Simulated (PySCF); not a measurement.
Geometry relaxation, with input and output: C$_{2}$H$_{4}$ClGa

- system: C$_{2}$H$_{4}$ClGa, SMILES C=[CH][GaH][Cl]
- method: PBE0-D3(BJ)/def2-SVP geometry optimisation, gas phase (PySCF 2.14.0)

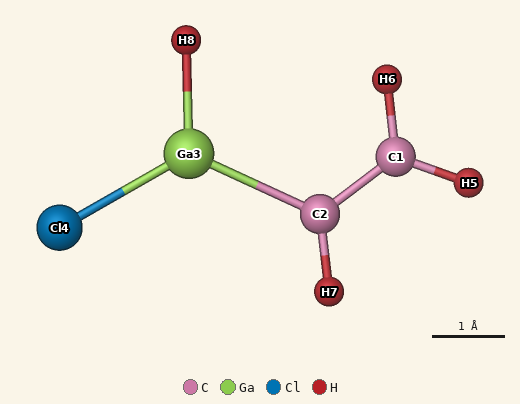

Fig. 1: The starting structure (ball-and-stick view, seen on its broad side; atoms are numbered from 1 in the order of the input). Sticks mark near contacts.

### Input
```
{"job": {"kind": "geom", "xc": "PBE0", "basis": "def2-SVP", "d3": "d3bj", "grid": 1, "maxiter": 40}, "charge": 0, "multiplicity": 1}
C     -1.412355     0.362225    -0.131306
C     -0.437693    -0.483506    -0.440665
Ga     1.433055    -0.045989     0.170398
Cl     3.125682    -1.206383    -0.186110
H     -2.444581     0.208319    -0.416954
H     -1.204088     1.263624     0.434521
H     -0.652594    -1.387583    -1.010007
H      1.601630     1.298705     0.990288
```

The first line tells a small driver script what to run in PySCF; the rest is the geometry in Å.

Command:
```bash
OMP_NUM_THREADS=1 python <driver script> task.json out
```

### Output
```
step   0  E = -2462.74528917  max force = 0.040019
step   1  E = -2462.74813419  max force = 0.015017
step   2  E = -2462.74986330  max force = 0.007256
step   3  E = -2462.75027453  max force = 0.001590
step   4  E = -2462.75030209  max force = 0.001290
step   5  E = -2462.75034298  max force = 0.000729
step   6  E = -2462.75035278  max force = 0.000706
step   7  E = -2462.75034912  max force = 0.000544
step   8  E = -2462.75034544  max force = 0.000359
step   9  E = -2462.75034252  max force = 0.000760
step  10  E = -2462.75034374  max force = 0.000579
step  11  E = -2462.75034351  max force = 0.000282
optimisation converged
```

### Trajectory as extended XYZ (Å, eV, eV/Å), 12 frames, from step=0 to step=11
```
8
Properties=species:S:1:pos:R:3:forces:R:3 step=0 energy=-67014.71273
C    -1.4124    0.3622   -0.1313    0.0546   0.2207   0.1388
C    -0.4377   -0.4835   -0.4407    1.6127  -0.3532   0.1015
Ga    1.4331   -0.0460    0.1704   -2.0578   0.9370   0.1596
Cl    3.1257   -1.2064   -0.1861    0.9035  -0.7042  -0.2468
H    -2.4446    0.2083   -0.4169   -0.5085  -0.1127  -0.1619
H    -1.2041    1.2636    0.4345    0.0017   0.4163   0.2454
H    -0.6526   -1.3876   -1.0100   -0.1070  -0.1884  -0.1285
H     1.6016    1.2987    0.9903    0.1010  -0.2156  -0.1081
8
Properties=species:S:1:pos:R:3:forces:R:3 step=1 energy=-67014.79015
C    -1.3932    0.1625   -0.1692   -0.0916  -0.0692  -0.0439
C    -0.2965   -0.5732   -0.4204   -0.4621   0.3978   0.0528
Ga    1.3092    0.2574    0.2285    0.5512  -0.7722  -0.2235
Cl    3.1249   -0.8935   -0.1409   -0.1555   0.2854   0.1138
H    -2.4076   -0.1222   -0.4819    0.0533  -0.0397   0.0146
H    -1.3215    1.1142    0.3789   -0.0891  -0.0614  -0.0626
H    -0.3874   -1.5154   -0.9703    0.1135  -0.0214   0.0190
H     1.3841    1.5879    0.9936    0.0805   0.2807   0.1298
8
Properties=species:S:1:pos:R:3:forces:R:3 step=2 energy=-67014.83720
C    -1.4622    0.1678   -0.1774    0.2297   0.0880   0.0957
C    -0.3122   -0.4970   -0.3836   -0.3731  -0.0371  -0.1552
Ga    1.3807    0.2171    0.2236    0.0915  -0.1645   0.0061
Cl    3.2078   -0.9024   -0.1335   -0.2694   0.1281   0.0262
H    -2.4304   -0.2101   -0.5313    0.0474  -0.0025   0.0210
H    -1.4940    1.1258    0.3591   -0.0070  -0.0285  -0.0309
H    -0.3951   -1.4409   -0.9318    0.1848  -0.1132  -0.0231
H     1.5172    1.5573    0.9931    0.0960   0.1297   0.0602
8
Properties=species:S:1:pos:R:3:forces:R:3 step=3 energy=-67014.84839
C    -1.4545    0.1680   -0.1811    0.0416  -0.0810  -0.0129
C    -0.3130   -0.5039   -0.3946   -0.0805   0.0570  -0.0103
Ga    1.3650    0.2271    0.2423    0.0125   0.0029  -0.0100
Cl    3.1631   -0.9100   -0.1395   -0.0653   0.0545   0.0397
H    -2.4205   -0.2171   -0.5293   -0.0391   0.0425   0.0049
H    -1.4857    1.1262    0.3525    0.0142  -0.0128  -0.0115
H    -0.3692   -1.4546   -0.9389    0.0818  -0.0047   0.0221
H     1.5268    1.5820    1.0068    0.0349  -0.0584  -0.0220
8
Properties=species:S:1:pos:R:3:forces:R:3 step=4 energy=-67014.84914
C    -1.4572    0.1558   -0.1914    0.0024   0.0631   0.0440
C    -0.3111   -0.5057   -0.4043   -0.0371  -0.0337  -0.0206
Ga    1.3563    0.2368    0.2463   -0.0413   0.0360   0.0046
Cl    3.1493   -0.9024   -0.1156    0.0302  -0.0058   0.0089
H    -2.4359   -0.2073   -0.5282    0.0265  -0.0663  -0.0380
H    -1.4773    1.1126    0.3437   -0.0078   0.0331   0.0106
H    -0.3402   -1.4611   -0.9427    0.0180   0.0110   0.0057
H     1.5281    1.5889    1.0104    0.0092  -0.0373  -0.0152
8
Properties=species:S:1:pos:R:3:forces:R:3 step=5 energy=-67014.85025
C    -1.4596    0.1578   -0.1911   -0.0165   0.0087   0.0084
C    -0.3115   -0.5006   -0.4020    0.0014  -0.0086  -0.0018
Ga    1.3575    0.2383    0.2472   -0.0375   0.0265   0.0041
Cl    3.1487   -0.9040   -0.1142    0.0285  -0.0082   0.0054
H    -2.4300   -0.2207   -0.5357    0.0053  -0.0163  -0.0115
H    -1.4909    1.1156    0.3427   -0.0003   0.0046  -0.0036
H    -0.3378   -1.4561   -0.9398    0.0083   0.0044   0.0008
H     1.5355    1.5874    1.0112    0.0108  -0.0110  -0.0018
8
Properties=species:S:1:pos:R:3:forces:R:3 step=6 energy=-67014.85052
C    -1.4645    0.1526   -0.1964   -0.0131  -0.0054  -0.0092
C    -0.3092   -0.4954   -0.4001    0.0186   0.0004   0.0038
Ga    1.3570    0.2471    0.2526   -0.0363   0.0160   0.0053
Cl    3.1462   -0.9004   -0.1046    0.0273  -0.0071   0.0012
H    -2.4268   -0.2399   -0.5482   -0.0004   0.0024   0.0002
H    -1.5097    1.1120    0.3337   -0.0013  -0.0069  -0.0034
H    -0.3241   -1.4516   -0.9368    0.0002  -0.0030  -0.0008
H     1.5430    1.5932    1.0180    0.0051   0.0036   0.0029
8
Properties=species:S:1:pos:R:3:forces:R:3 step=7 energy=-67014.85042
C    -1.4705    0.1395   -0.2090    0.0007  -0.0189  -0.0190
C    -0.3038   -0.4921   -0.3992    0.0280   0.0053   0.0098
Ga    1.3522    0.2634    0.2646   -0.0080   0.0007   0.0028
Cl    3.1485   -0.8799   -0.0814    0.0060  -0.0021  -0.0030
H    -2.4215   -0.2708   -0.5711   -0.0060   0.0140   0.0069
H    -1.5363    1.0999    0.3172   -0.0026  -0.0120  -0.0034
H    -0.2985   -1.4500   -0.9332   -0.0102  -0.0039  -0.0020
H     1.5416    1.6077    1.0303   -0.0079   0.0168   0.0080
8
Properties=species:S:1:pos:R:3:forces:R:3 step=8 energy=-67014.85032
C    -1.4726    0.1272   -0.2195    0.0081  -0.0107  -0.0130
C    -0.2977   -0.4925   -0.3983    0.0117   0.0040   0.0064
Ga    1.3476    0.2771    0.2750    0.0185  -0.0092   0.0002
Cl    3.1509   -0.8599   -0.0651   -0.0104   0.0075  -0.0004
H    -2.4167   -0.2929   -0.5885   -0.0042   0.0094   0.0048
H    -1.5524    1.0878    0.3041   -0.0040  -0.0085  -0.0015
H    -0.2788   -1.4513   -0.9303   -0.0058  -0.0050  -0.0020
H     1.5317    1.6222    1.0409   -0.0139   0.0126   0.0055
8
Properties=species:S:1:pos:R:3:forces:R:3 step=9 energy=-67014.85024
C    -1.4722    0.1117   -0.2321    0.0084  -0.0010  -0.0031
C    -0.2897   -0.4971   -0.3986   -0.0040   0.0022   0.0017
Ga    1.3409    0.2920    0.2868    0.0391  -0.0143  -0.0018
Cl    3.1573   -0.8286   -0.0439   -0.0224   0.0109   0.0010
H    -2.4103   -0.3157   -0.6075   -0.0006  -0.0018  -0.0012
H    -1.5651    1.0722    0.2893   -0.0029  -0.0005   0.0010
H    -0.2568   -1.4568   -0.9283   -0.0013  -0.0003   0.0006
H     1.5078    1.6399    1.0526   -0.0164   0.0049   0.0019
8
Properties=species:S:1:pos:R:3:forces:R:3 step=10 energy=-67014.85027
C    -1.4713    0.1111   -0.2324    0.0036   0.0019  -0.0016
C    -0.2890   -0.4978   -0.3988   -0.0038   0.0009   0.0009
Ga    1.3409    0.2923    0.2871    0.0298  -0.0096  -0.0010
Cl    3.1575   -0.8270   -0.0433   -0.0146   0.0082   0.0010
H    -2.4097   -0.3158   -0.6077    0.0006  -0.0032  -0.0019
H    -1.5641    1.0716    0.2890   -0.0022   0.0000   0.0010
H    -0.2563   -1.4576   -0.9286    0.0000  -0.0003   0.0006
H     1.5039    1.6409    1.0529   -0.0133   0.0023   0.0009
8
Properties=species:S:1:pos:R:3:forces:R:3 step=11 energy=-67014.85027
C    -1.4708    0.1112   -0.2323   -0.0016   0.0020  -0.0018
C    -0.2883   -0.4975   -0.3985   -0.0031  -0.0007  -0.0001
Ga    1.3417    0.2925    0.2872    0.0145  -0.0041   0.0003
Cl    3.1560   -0.8285   -0.0445   -0.0022   0.0061   0.0017
H    -2.4089   -0.3161   -0.6077    0.0010  -0.0024  -0.0013
H    -1.5641    1.0716    0.2892   -0.0011   0.0002   0.0009
H    -0.2558   -1.4572   -0.9283    0.0011  -0.0007   0.0003
H     1.5022    1.6416    1.0531   -0.0086  -0.0005  -0.0001
```

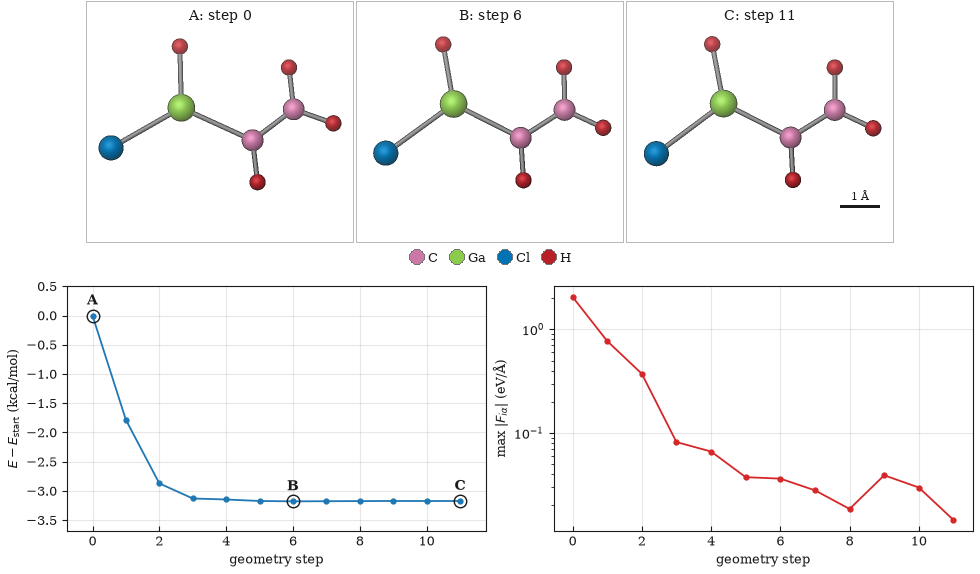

Fig. 2: Frames of the relaxation (ball-and-stick view, seen on its broad side) above the curves, on which the letters mark them (steps are counted from 0).

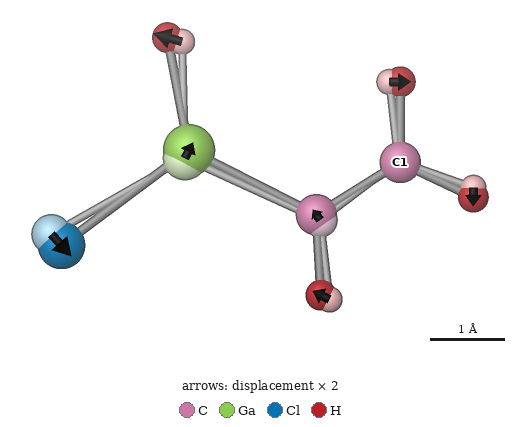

Fig. 3: Start (faint) and end (solid) with the displacements as black arrows, magnified 2 times (ball-and-stick view, seen on its broad side). The two geometries are laid on each other by the best rigid fit. Over 11 geometry steps the energy falls by 3.17 kcal/mol. Largest force component: 2.1 eV/Å at the start, 0.015 eV/Å at the end. The largest moves after the best rigid fit, 0.21 Å, are those of Cl4 and H8. By element the largest moves are H 0.21 Å, Cl 0.20 Å, Ga 0.12 Å, C 0.09 Å. Distances before and after: C2–Ga3 2.016 → 1.937 Å, Ga3–Cl4 2.083 → 2.158 Å, Ga3–H8 1.584 → 1.560 Å, C1–H5 1.082 → 1.097 Å. Among the angles that change: C2–Ga3–H8 116.1° → 127.8°, C2–Ga3–Cl4 125.5° → 116.2°, C1–C2–Ga3 118.2° → 120.9°. (Atoms are counted from 1 in the order of the input.)

### Key numbers

| quantity | value |
| --- | --- |
| outcome | converged |
| total energy | −2462.750344 hartree |
| dipole moment | 2.66 D |
| point group | Cs |
| hardware | 1 CPU thread, shared host |
| wall time | 39 s |
| peak memory | 0.41 GiB |

Hardware: one thread of Arm Neoverse V1. The machine was shared with other jobs.
